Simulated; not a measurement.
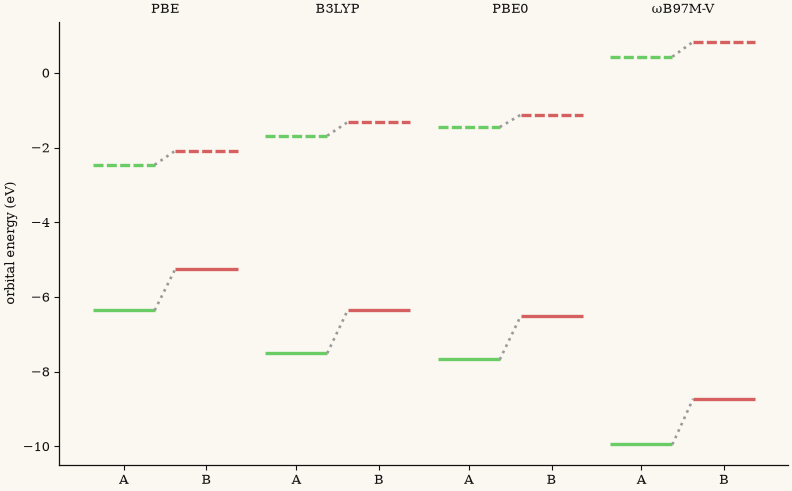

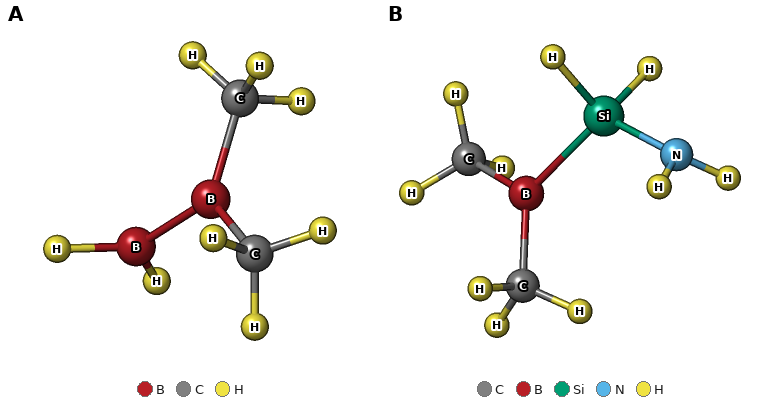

One change: A, C₂H₈B₂ (SMILES BB(C)C), becomes B, C₂H₁₀BNSi (SMILES CB(C)[SiH2]N). BH₂ on B is replaced by SiNH₄ (bound through Si). HOMO (solid) and LUMO (dashed) computed in def2-TZVPP at PBE0-D4/def2-TZVP geometries, both minima by their frequencies, gas phase. Empty levels above zero depend strongly on the basis.

Q: What does the change do to HOMO and LUMO?

A: PBE: the HOMO rises by 1.11 eV, the LUMO rises by 0.38 eV, and the separation goes from 3.90 to 3.16 eV. B3LYP: the HOMO rises by 1.17 eV, the LUMO rises by 0.37 eV, and the separation goes from 5.83 to 5.03 eV. PBE0: the HOMO rises by 1.15 eV, the LUMO rises by 0.33 eV, and the separation goes from 6.22 to 5.40 eV. ωB97M-V: the HOMO rises by 1.22 eV, the LUMO rises by 0.40 eV, and the separation goes from 10.38 to 9.56 eV.

Q: Do the functionals agree on the effect?

A: They agree on the direction for both levels; the HOMO shift lies between 1.11 and 1.22 eV and the LUMO shift between 0.33 and 0.40 eV, while the separations themselves differ by up to 6.5 eV between functionals.

Note: one conformer of each flexible molecule.
